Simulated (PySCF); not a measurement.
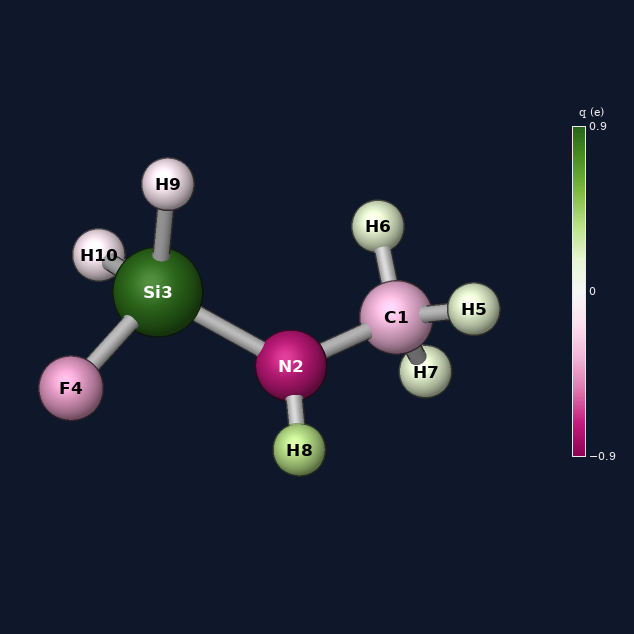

Atoms are coloured by their Mulliken charges. The geometry was computed by an optimisation with PBE0-D3(BJ)/def2-SVP. No frequency run is at hand to confirm it as a minimum. Method: PBE0/6-31G*, gas phase (PySCF 2.14.0).

Give the Mulliken charges atom by atom.

```
atom  value (e)
  C1      −0.37
  N2      −0.74
 Si3       0.87
  F4      −0.43
  H5       0.18
  H6       0.18
  H7       0.18
  H8       0.36
  H9      −0.12
 H10      −0.11
```

Mulliken values depend strongly on the basis set and can even reverse the polarity of a bond.

Run time: the PBE0/6-31G* NMR shielding run behind this (10 atoms in its input) took 4.6 s on one thread (processor not recorded).
